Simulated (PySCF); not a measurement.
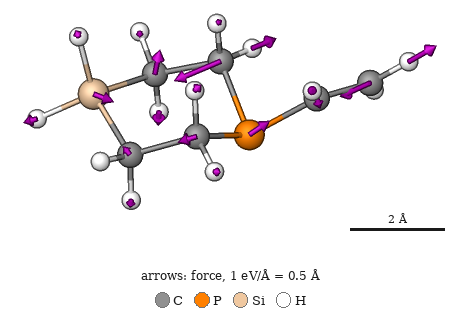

Starting geometry of C6H13PSi with the computed forces as purple arrows. Style: ball-and-stick. Shown from a free direction.

The start comes from GFN2-xTB. Its atoms were then displaced at random by about 0.01 Å.

The calculation used PBE0-D3(BJ)/def2-SVP geometry optimisation, gas phase (PySCF). 

Is this structure relaxed? If not, where do the atoms go?

It isn't relaxed: the largest force vector, on a C atom, is 2.23 eV/Å. The final displacements have little in common with the starting forces (cosine between the two patterns 0.02). After 11 geometry steps the energy has fallen by 5.55 kcal/mol. The largest move after the best rigid fit is that of an H atom, 1.32 Å. By element the largest moves are H 1.32 Å, C 0.49 Å, P 0.28 Å, Si 0.09 Å. Some distances before and after: C–H 1.053 → 1.095 Å, H–Si 1.462 → 1.497 Å, C–P 1.837 → 1.868 Å, C–H 1.081 → 1.104 Å. Among the angles between lasting bonds that change: H–C–H 110.5° → 106.6°, P–C–C 108.7° → 112.1°, C–P–C 95.8° → 99.1°. Among other motions, torsion angles change about C–P by about 50°.

Cost: the PBE0-D3(BJ)/def2-SVP geometry optimisation behind this (21 atoms in its input) took 4.1 min on one thread of Arm Neoverse V2, with a peak memory of 0.77 GiB. The host was shared, so the time is rough.
